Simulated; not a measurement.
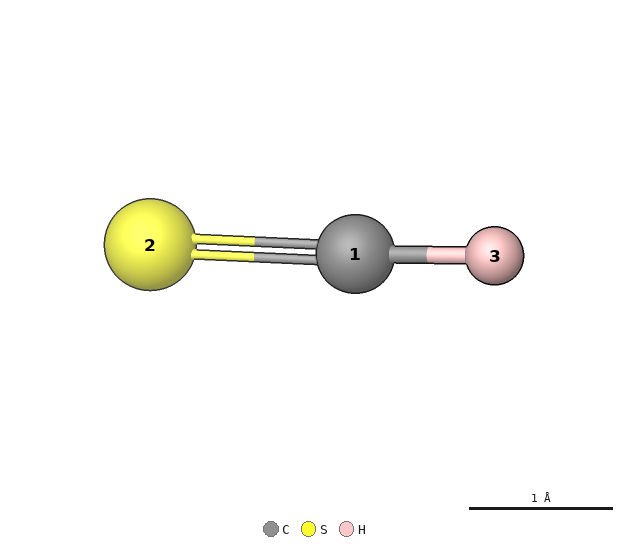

Figure made from data computed with an electronic-structure code.

Orthographic view. Depth is shown by fading: the farther an atom, the more it takes the colour of the background. State: charge +1, singlet. Geometry: atoms displaced at random (about 0.05 Å) from a stationary point of GFN2-xTB.

Give the geometry as a Z-matrix, atoms in numerical order, with these reference atoms: 2 to 1; 3 to 1, 2.

```
C  
S    1   1.534
H    1   1.041   2   178.3
```

Run time: the CCSD(T)/def2-TZVPP run behind this (3 atoms in its input) needed 2.3 s (wall time) on 4 threads (processor not recorded). The program was a development build.
